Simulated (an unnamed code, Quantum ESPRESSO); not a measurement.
# 1T-ZrS2, layer by layer, part 2 of 8

Aim: screening, gap and ionisation potential of 1T-ZrS2 against the number of layers.

Quantum ESPRESSO 7.5; plane-wave DFT, PBE, GBRV ultrasoft pseudopotentials; geometry by the unnamed code with PAW datasets.

So far: The structure; Geometry from the unnamed code, 1 layer.

**3. Ground state, 1 layer: no field**

The zero-field run is the reference. tefield and dipfield are on already, so that all runs share k-points and boundary.

Level of this step: plane-wave DFT, PBE, GBRV ultrasoft pseudopotentials (Quantum ESPRESSO 7.5).

n1.f0.in

```
&control
  prefix = 'n1.f0'
  outdir = './out'
  pseudo_dir = './pseudo'
  calculation = 'scf'
  tprnfor = .true.
  tefield = .true.
  dipfield = .true.
/
&system
  ibrav = 0
  nat = 3
  ntyp = 2
  ecutwfc = 40
  ecutrho = 200
  occupations = 'smearing'
  smearing = 'fd'
  degauss = 0.004
  edir = 3
  emaxpos = 0.97
  eopreg = 0.04
  eamp = 0.0
  nbnd = 16
/
&electrons
  conv_thr = 1e-09
  mixing_beta = 0.4
  electron_maxstep = 120
  mixing_mode = 'plain'
/
ATOMIC_SPECIES
  S   32.0600  s_pbe_v1.4.uspp.F.UPF
  Zr  91.2240  zr_pbe_v1.uspp.F.UPF
CELL_PARAMETERS angstrom
  3.68624887370482 0.00000000000000 0.00000000000000
  -1.84312443685241 3.19238516930015 0.00000000000000
  0.00000000000000 0.00000000000000 20.15080413020000
ATOMIC_POSITIONS crystal
  S   0.666666666667 0.333333333333 0.428147113286
  Zr  0.000000000000 -0.000000000000 0.500000013731
  S   0.333333333333 0.666666666667 0.571852872984
K_POINTS automatic
  12 12 1 0 0 0
```

Run with:

```console
OMP_NUM_THREADS=1 mpirun -n 4 pw.x -nk 4 -in n1.f0.in > n1.f0.out
```

What it wrote:

```text
Program PWSCF v.7.5 starts
[citation notice left out]

     Parallel version (MPI & OpenMP), running on       4 processor cores
     Number of MPI processes:                 4
     Threads/MPI process:                     1

     MPI processes distributed on     1 nodes
[...]
Current dimensions of program PWSCF are:
     Max number of different atomic species (ntypx) = 10
     Max number of k-points (npk) =  40000
     Max angular momentum in pseudopotentials (lmaxx) =  4
     Presently no symmetry can be used with electric field

     K-points division:     npool     =       4
     Subspace diagonalization in iterative solution of the eigenvalue problem:
     a serial algorithm will be used

     G-vector sticks info
     --------------------
     sticks:   dense  smooth     PW     G-vecs:    dense   smooth      PW
     Sum         673     535    169                76599    54555   10107

     Using Slab Decomposition

     bravais-lattice index     =            0
     lattice parameter (alat)  =       6.9660  a.u.
     unit-cell volume          =    1600.2540 (a.u.)^3
     number of atoms/cell      =            3
     number of atomic types    =            2
     number of electrons       =        24.00
     number of Kohn-Sham states=           16
     kinetic-energy cutoff     =      40.0000  Ry
     charge density cutoff     =     200.0000  Ry
     scf convergence threshold =      1.0E-09
     mixing beta               =       0.4000
     number of iterations used =            8  plain     mixing
     Exchange-correlation= SLA  PW   PBE  PBE
                           (   1   4   3   4   0   0   0)

     celldm(1)=   6.966001  celldm(2)=   0.000000  celldm(3)=   0.000000
     celldm(4)=   0.000000  celldm(5)=   0.000000  celldm(6)=   0.000000

     crystal axes: (cart. coord. in units of alat)
               a(1) = (   1.000000   0.000000   0.000000 )
               a(2) = (  -0.500000   0.866025   0.000000 )
               a(3) = (   0.000000   0.000000   5.466480 )

     reciprocal axes: (cart. coord. in units 2 pi/alat)
               b(1) = (  1.000000  0.577350 -0.000000 )
               b(2) = (  0.000000  1.154701  0.000000 )
               b(3) = (  0.000000 -0.000000  0.182933 )

     PseudoPot. # 1 for S  read from file:
     ./pseudo/s_pbe_v1.4.uspp.F.UPF
     Pseudo is Ultrasoft + core correction, Zval =  6.0
     Generated by new atomic code, or converted to UPF format
     Using radial grid of  907 points,  6 beta functions with:
                l(1) =   0
                l(2) =   0
                l(3) =   1
                l(4) =   1
                l(5) =   2
                l(6) =   2
     Q(r) pseudized with  8 coefficients,  rinner =    1.300   1.300   1.300
                                                       1.300   1.300

     PseudoPot. # 2 for Zr read from file:
     ./pseudo/zr_pbe_v1.uspp.F.UPF
     Pseudo is Ultrasoft + core correction, Zval = 12.0
     Generated by new atomic code, or converted to UPF format
     Using radial grid of  887 points,  6 beta functions with:
                l(1) =   0
                l(2) =   0
                l(3) =   1
                l(4) =   1
                l(5) =   2
                l(6) =   2
     Q(r) pseudized with  6 coefficients,  rinner =    1.200   1.200   1.200
                                                       1.200   1.200

     atomic species   valence    mass     pseudopotential
     S                 6.00    32.06000     S ( 1.00)
     Zr               12.00    91.22400     Zr( 1.00)

     No symmetry found

   Cartesian axes

     site n.     atom                  positions (alat units)
         1        S      tau(   1) = (   0.5000000   0.2886751   2.3404574  )
         2        Zr     tau(   2) = (   0.0000000   0.0000000   2.7332399  )
         3        S      tau(   3) = (  -0.0000000   0.5773503   3.1260220  )

     number of k points=    74  Fermi-Dirac smearing, width (Ry)=  0.0040
                       cart. coord. in units 2pi/alat
        k(    1) = (   0.0000000   0.0000000   0.0000000), wk =   0.0138889
        k(    2) = (   0.0000000   0.0962250   0.0000000), wk =   0.0277778
        k(    3) = (   0.0000000   0.1924501   0.0000000), wk =   0.0277778
        k(    4) = (   0.0000000   0.2886751   0.0000000), wk =   0.0277778
        k(    5) = (   0.0000000   0.3849002   0.0000000), wk =   0.0277778
        k(    6) = (   0.0000000   0.4811252   0.0000000), wk =   0.0277778
        k(    7) = (   0.0000000  -0.5773503   0.0000000), wk =   0.0138889
        k(    8) = (   0.0833333   0.0481125   0.0000000), wk =   0.0277778
        k(    9) = (   0.0833333   0.1443376   0.0000000), wk =   0.0277778
        k(   10) = (   0.0833333   0.2405626   0.0000000), wk =   0.0277778
[...]
k(   74) = (  -0.5000000  -0.8660254   0.0000000), wk =   0.0138889

     Dense  grid:    76599 G-vectors     FFT dimensions: (  32,  32, 180)

     Smooth grid:    54555 G-vectors     FFT dimensions: (  30,  30, 160)

     Initial potential from superposition of free atoms

     starting charge      23.9978, renormalised to      24.0000

     negative rho (up, down):  6.125E-02 0.000E+00

     Adding external electric field

     Computed dipole along edir(3) :
        Dipole                0.0000 Ry au,          0.0000 Debye
        Dipole field          0.0000 Ry au,

        Potential amp.       -0.0000 Ry
        Total length         36.5563 bohr

     Starting wfcs are   21 randomized atomic wfcs

     Self-consistent Calculation

     iteration #  1     ecut=    40.00 Ry     beta= 0.40
     Davidson diagonalization with overlap
     ethr =  1.00E-02,  avg # of iterations =  2.7

     Threshold (ethr) on eigenvalues was too large:
     Diagonalizing with lowered threshold

     Davidson diagonalization with overlap
     ethr =  8.79E-04,  avg # of iterations =  1.6

     negative rho (up, down):  6.206E-02 0.000E+00

     Adding external electric field

     Computed dipole along edir(3) :
        Dipole                0.0001 Ry au,          0.0003 Debye
        Dipole field          0.0000 Ry au,

        Potential amp.       -0.0001 Ry
        Total length         36.5563 bohr

     total energy              =    -147.65322163 Ry
     estimated scf accuracy    <       0.21363771 Ry

     iteration #  2     ecut=    40.00 Ry     beta= 0.40
[...]
negative rho (up, down):  6.267E-02 0.000E+00

[...]
Dipole               -0.0000 Ry au,         -0.0001 Debye
[...]
total energy              =    -147.68297269 Ry
     estimated scf accuracy    <       0.04412369 Ry

     iteration #  3     ecut=    40.00 Ry     beta= 0.40
[...]
negative rho (up, down):  6.320E-02 0.000E+00

[...]
Dipole               -0.0000 Ry au,         -0.0001 Debye
[...]
total energy              =    -147.69285377 Ry
     estimated scf accuracy    <       0.00776938 Ry

     iteration #  4     ecut=    40.00 Ry     beta= 0.40
[...]
negative rho (up, down):  6.374E-02 0.000E+00

[...]
Dipole                0.0001 Ry au,          0.0002 Debye
[...]
total energy              =    -147.69350187 Ry
     estimated scf accuracy    <       0.00142650 Ry

     iteration #  5     ecut=    40.00 Ry     beta= 0.40
[...]
negative rho (up, down):  6.377E-02 0.000E+00

[...]
Dipole               -0.0002 Ry au,         -0.0006 Debye
[...]
total energy              =    -147.69361889 Ry
     estimated scf accuracy    <       0.00023689 Ry

     iteration #  6     ecut=    40.00 Ry     beta= 0.40
[...]
negative rho (up, down):  6.375E-02 0.000E+00

[...]
Dipole                0.0008 Ry au,          0.0021 Debye
[...]
total energy              =    -147.69367361 Ry
     estimated scf accuracy    <       0.00000410 Ry

     iteration #  7     ecut=    40.00 Ry     beta= 0.40
[...]
negative rho (up, down):  6.375E-02 0.000E+00

[...]
Dipole               -0.0003 Ry au,         -0.0006 Debye
[...]
total energy              =    -147.69367798 Ry
     estimated scf accuracy    <       0.00000713 Ry

     iteration #  8     ecut=    40.00 Ry     beta= 0.40
[...]
negative rho (up, down):  6.374E-02 0.000E+00

[...]
Dipole               -0.0000 Ry au,         -0.0001 Debye
[...]
total energy              =    -147.69367723 Ry
     estimated scf accuracy    <       0.00000285 Ry

     iteration #  9     ecut=    40.00 Ry     beta= 0.40
[...]
negative rho (up, down):  6.373E-02 0.000E+00

[...]
Dipole                0.0000 Ry au,          0.0001 Debye
[...]
total energy              =    -147.69367770 Ry
     estimated scf accuracy    <       0.00000012 Ry

     iteration # 10     ecut=    40.00 Ry     beta= 0.40
[...]
negative rho (up, down):  6.373E-02 0.000E+00

[...]
Dipole                0.0000 Ry au,          0.0000 Debye
[...]
total energy              =    -147.69367777 Ry
     estimated scf accuracy    <       0.00000008 Ry

     iteration # 11     ecut=    40.00 Ry     beta= 0.40
[...]
negative rho (up, down):  6.373E-02 0.000E+00

[...]
Dipole               -0.0000 Ry au,         -0.0000 Debye
[...]
total energy              =    -147.69367776 Ry
     estimated scf accuracy    <       0.00000003 Ry

     iteration # 12     ecut=    40.00 Ry     beta= 0.40
[...]
negative rho (up, down):  6.373E-02 0.000E+00

[...]
Dipole               -0.0000 Ry au,         -0.0000 Debye
[...]
total energy              =    -147.69367777 Ry
     estimated scf accuracy    <          1.7E-09 Ry

     iteration # 13     ecut=    40.00 Ry     beta= 0.40
[...]
negative rho (up, down):  6.373E-02 0.000E+00

[...]
Dipole                0.0000 Ry au,          0.0000 Debye
[...]
End of self-consistent calculation

          k = 0.0000 0.0000 0.0000 (  6707 PWs)   bands (ev):

   -51.5110 -29.5638 -29.4173 -29.4173 -14.9477 -13.8057  -6.2507  -5.2053
    -5.2053  -3.3901  -2.6101  -2.6101  -0.9141  -0.9141   0.0303   2.6229

          k = 0.0000 0.0962 0.0000 (  6764 PWs)   bands (ev):

   -51.5098 -29.5602 -29.4343 -29.4210 -14.8786 -13.8167  -6.1646  -5.3454
    -5.1627  -3.2335  -3.0617  -2.8069  -0.8428  -0.6729   0.1268   2.2624

          k = 0.0000 0.1925 0.0000 (  6760 PWs)   bands (ev):

   -51.5066 -29.5504 -29.4801 -29.4309 -14.6865 -13.8454  -5.9351  -5.5850
    -5.0574  -3.9664  -3.1654  -2.9914  -0.8906  -0.1994   0.3723   1.8797

          k = 0.0000 0.2887 0.0000 (  6808 PWs)   bands (ev):

   -51.5022 -29.5453 -29.5336 -29.4443 -14.4214 -13.8730  -5.8714  -5.5394
    -4.9540  -4.7972  -3.4434  -3.0188  -1.0642   0.2307   0.6343   1.9621

          k = 0.0000 0.3849 0.0000 (  6836 PWs)   bands (ev):

   -51.4978 -29.6037 -29.5225 -29.4578 -14.1956 -13.8398  -6.1588  -5.5234
    -4.9214  -4.9032  -3.5555  -3.3387  -1.2370   0.5227   0.8421   2.5463

          k = 0.0000 0.4811 0.0000 (  6836 PWs)   bands (ev):

   -51.4946 -29.6477 -29.5126 -29.4676 -14.1273 -13.6997  -6.5862  -5.4242
    -4.9484  -4.7211  -3.6505  -3.5506  -1.3570   0.6942   0.9840   2.8946

[...]
the Fermi energy is    -2.0343 ev

!    total energy              =    -147.69367777 Ry
     estimated scf accuracy    <          4.2E-10 Ry
     smearing contrib. (-TS)   =      -0.00000008 Ry
     internal energy E=F+TS    =    -147.69367769 Ry

     The total energy is F=E-TS. E is the sum of the following terms:
     one-electron contribution =    -725.02534474 Ry
     hartree contribution      =     362.34926002 Ry
     xc contribution           =     -34.65189669 Ry
     ewald contribution        =     249.63430371 Ry
     electric field correction =       0.00000000 Ry

     convergence has been achieved in  13 iterations

     negative rho (up, down):  6.373E-02 0.000E+00

     Forces acting on atoms (cartesian axes, Ry/au):

     atom    1 type  1   force =    -0.00000008   -0.00000004    0.00042357
     atom    2 type  2   force =     0.00000002    0.00000002   -0.00000097
     atom    3 type  1   force =     0.00000006    0.00000003   -0.00042261

     Total force =     0.000598     Total SCF correction =     0.000058

[...]
=------------------------------------------------------------------------------=
   JOB DONE.
=------------------------------------------------------------------------------=
```

This step gave:

```
free energy                          : -2009.4749 eV
Fermi energy                         : -2.034 eV
dipole along the normal              : 0 e·Å
valence top, on the run's zero       : -2.610 eV
conduction bottom, on the run's zero : -1.404 eV
gap by band count                    : 1.206 eV
```

The run needed 13 iterations to bring the estimated error under 1e-09 Ry; the largest force on any atom, held or free, is 0.01 eV/Å.

**4. Electrostatic potential, 1 layer**

The vacuum level is read from the electrostatic potential (plot_num = 11), averaged over planes.

n1.f0.pot.in

```
&inputpp
  prefix = 'n1.f0'
  outdir = './out'
  filplot = 'n1.f0.pot.dat'
  plot_num = 11
/
```

Run with:

```console
OMP_NUM_THREADS=1 mpirun -n 4 pp.x -in n1.f0.pot.in > n1.f0.pot.out
```

What it wrote:

```text
[banner, memory and clock lines left out]
Program POST-PROC v.7.5 starts

          URL

     ./out/n1.f0.save/

     IMPORTANT: XC functional enforced from input :
     Exchange-correlation= PBE
                           (   1   4   3   4   0   0   0)
     Any further DFT definition will be discarded
     Please, verify this is what you really want

     negative rho (up, down):  6.373E-02 0.000E+00

     Adding external electric field

     Computed dipole along edir(3) :
        Dipole                0.0000 Ry au,          0.0000 Debye
        Dipole field          0.0000 Ry au,

        Potential amp.       -0.0000 Ry
        Total length         36.5563 bohr

     Calling punch_plot, plot_num =  11

     Adding external electric field

     Computed dipole along edir(3) :
        Dipole                0.0000 Ry au,          0.0000 Debye
        Dipole field          0.0000 Ry au,

        Potential amp.       -0.0000 Ry
        Total length         36.5563 bohr

     Writing data to file  n1.f0.pot.dat
     Message from routine chdens:
     namelist plot not found or invalid, exiting
```

Numbers from this step:

```
slope of the potential above                                          : 8.78e-6 eV/Å
upper vacuum line continued to the top atoms, over the valence top    : 6.473 eV
slope of the potential below                                          : -5.25e-6 eV/Å
lower vacuum line continued to the bottom atoms, over the valence top : 6.473 eV
vacuum level at the upper face over the valence top of the mesh       : 6.473 eV
vacuum level at the lower face over the valence top of the mesh       : 6.473 eV
```

Electrostatic potential energy of an electron, with the sawtooth; zero at the highest filled level of the SCF mesh. Table of potential energy, planar mean by z:

```
z (Å)  potential energy, planar mean (eV)
    0                                6.47
    1                                6.47
    2                                6.47
    3                                6.47
    4                                6.47
    5                                6.47
    6                                6.46
    7                                6.24
    8                                1.11
    9                               -7.02
   10                               -19.2
   11                               -5.80
   12                               -1.69
   13                                6.11
   14                                6.46
   15                                6.47
   16                                6.47
   17                                6.47
   18                                6.47
   19                                6.47
   20                                6.47
```

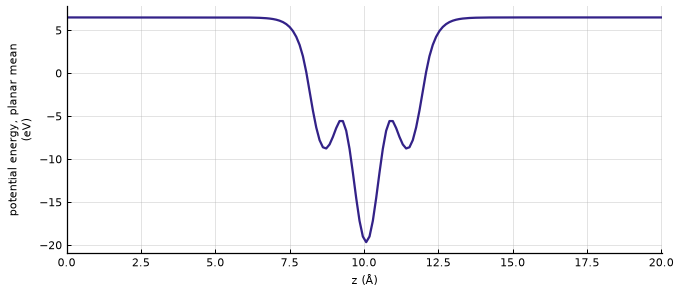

Potential energy, planar mean, plotted against z.

**5. Self-consistent run, 1 layer: field 0.1 V/Å**

eamp is the field in Hartree atomic units (1 a.u. = 51.42 V/Å). With dipfield on, it is the field in the vacuum beside an isolated sheet. The run starts from the density of the one before.

n1.f1.in is the input of step 3 with these lines changed:

```diff
@@ -1,3 +1,3 @@
 &control
-  prefix = 'n1.f0'
+  prefix = 'n1.f1'
   outdir = './out'
@@ -21,3 +21,3 @@
   eopreg = 0.04
-  eamp = 0.0
+  eamp = 0.00194469
   nbnd = 16
@@ -29,2 +29,3 @@
   mixing_mode = 'plain'
+  startingpot = 'file'
 /
```

Run with:

```console
cp -r out/n1.f0.save out/n1.f1.save
OMP_NUM_THREADS=1 mpirun -n 4 pw.x -nk 4 -in n1.f1.in > n1.f1.out
```

What it wrote:

```text
[banner, memory and clock lines left out]
Program PWSCF v.7.5 starts
[...]
number of electrons       =        24.00
     number of Kohn-Sham states=           16
     kinetic-energy cutoff     =      40.0000  Ry
     charge density cutoff     =     200.0000  Ry
[...]
number of k points=    74  Fermi-Dirac smearing, width (Ry)=  0.0040
[...]
Dense  grid:    76599 G-vectors     FFT dimensions: (  32,  32, 180)
[...]
The initial density is read from file :
[...]
negative rho (up, down):  6.373E-02 0.000E+00
[...]
Starting wfcs are   21 randomized atomic wfcs
[...]
negative rho (up, down):  6.374E-02 0.000E+00
[...]
estimated scf accuracy    <       0.00628760 Ry
[...]
negative rho (up, down):  6.374E-02 0.000E+00
[...]
estimated scf accuracy    <       0.03610196 Ry
[...]
negative rho (up, down):  6.374E-02 0.000E+00
[...]
estimated scf accuracy    <       0.00010109 Ry
[...]
negative rho (up, down):  6.374E-02 0.000E+00
[...]
estimated scf accuracy    <       0.00003973 Ry
[...]
negative rho (up, down):  6.374E-02 0.000E+00
[...]
estimated scf accuracy    <       0.00000338 Ry
[...]
negative rho (up, down):  6.373E-02 0.000E+00
[...]
estimated scf accuracy    <       0.00000013 Ry
[...]
negative rho (up, down):  6.373E-02 0.000E+00
[...]
estimated scf accuracy    <       0.00000017 Ry
[...]
negative rho (up, down):  6.373E-02 0.000E+00
[...]
estimated scf accuracy    <          3.5E-09 Ry
[...]
negative rho (up, down):  6.373E-02 0.000E+00
[...]
estimated scf accuracy    <          8.8E-09 Ry
[...]
negative rho (up, down):  6.373E-02 0.000E+00
[...]
Computed dipole along edir(3) :
        Dipole                0.0578 Ry au,          0.1468 Debye
        Dipole field          0.0005 Ry au,
        E field amplitude [Ha a.u.]:  1.9447E-03
        Potential amp.        0.1090 Ry
        Total length         36.5563 bohr
[...]
the Fermi energy is    -2.0192 ev
!    total energy              =    -147.69379005 Ry
     estimated scf accuracy    <          5.2E-11 Ry
     smearing contrib. (-TS)   =      -0.00000008 Ry
     internal energy E=F+TS    =    -147.69378997 Ry
[...]
one-electron contribution =    -725.02494837 Ry
     hartree contribution      =     362.34892603 Ry
     xc contribution           =     -34.65187291 Ry
     ewald contribution        =     249.63430371 Ry
     electric field correction =      -0.00019843 Ry
     convergence has been achieved in  10 iterations
     negative rho (up, down):  6.373E-02 0.000E+00
[...]
Total force =     0.002044     Total SCF correction =     0.000010
[...]
```

This step gave:

- free energy: -2009.4764 eV
- Fermi energy: -2.019 eV
- dipole along the normal: 0.03056 e·Å
- valence top, on the run's zero: -2.595 eV
- conduction bottom, on the run's zero: -1.389 eV

**6. Electrostatic potential, 1 layer**

n1.f1.pot.in

```
&inputpp
  prefix = 'n1.f1'
  outdir = './out'
  filplot = 'n1.f1.pot.dat'
  plot_num = 11
/
```

Run with:

```console
OMP_NUM_THREADS=1 mpirun -n 4 pp.x -in n1.f1.pot.in > n1.f1.pot.out
```

This step gave:

| Item | Value |
| --- | --- |
| slope of the potential above | 0.1000 eV/Å |
| upper vacuum line continued to the top atoms, over the valence top | 6.383 eV |
| slope of the potential below | 0.09999 eV/Å |
| lower vacuum line continued to the bottom atoms, over the valence top | 6.563 eV |

The slope in the vacuum is 0.100 eV/Å for an applied 0.10 V/Å, as it should be.

(Part 2 of 8 ends here.)

[Logs are printed without paths, hosts, clocks, repeated set-up lines and the standing remarks that a program may print on its own settings, such as how far it seeks lower states.]

[Hosts, paths, dates, database ids (printed as entryN), source tags and the programs' standing remarks are cut or masked in the printed files.]

[Maps of the electrostatic potential energy from the unnamed code leave out the sawtooth potential of an applied field or a dipole correction, so their vacuum need not be flat; planar profiles and work functions include it.]
